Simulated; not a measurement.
```sh
dft run in.yaml --threads 2 --pin off --events-out ev --progress --plain --max-ram 4352MiB
```

```yaml
crystal:
  periodic: [false, false, false]
  atoms:
    - {symbol: O, position_ang: [-1.164690, -0.649871, -0.177553]}
    - {symbol: Ge, position_ang: [0.728887, 0.574710, -0.205939]}
    - {symbol: F, position_ang: [-0.401867, -1.504474, -0.992615]}
    - {symbol: H, position_ang: [-1.426986, -1.260799, 0.543885]}
    - {symbol: H, position_ang: [1.196075, -0.358071, 0.992774]}
basis:
  gaussian: {orbitals: def2-TZVPP}
total_charge: 1
hamiltonian: {xc: {name: B3LYP}, dispersion: d4}
```

What structure does this define?

The species is FGeH₂O⁺. The point group is C1. Coordination: 1 O trigonal pyramidal; 1 Ge bent.

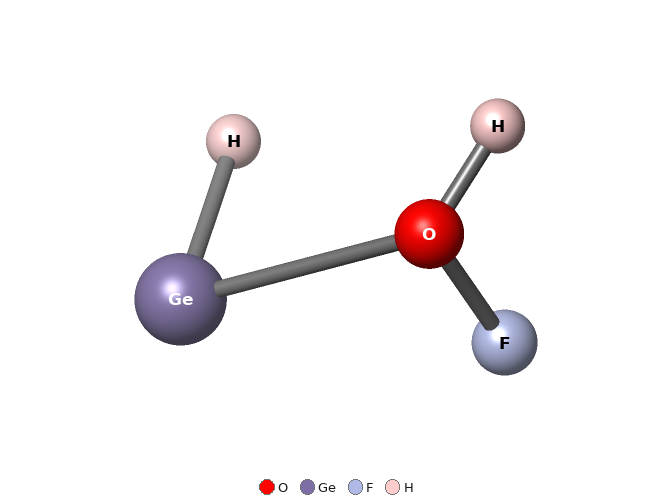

Cost: the B3LYP-D4/def2-TZVPP run behind this (5 atoms in its input) took 1.9 s of wall time on 2 threads of Arm Neoverse V2. The host was shared, so the time is rough. The program was a development build.
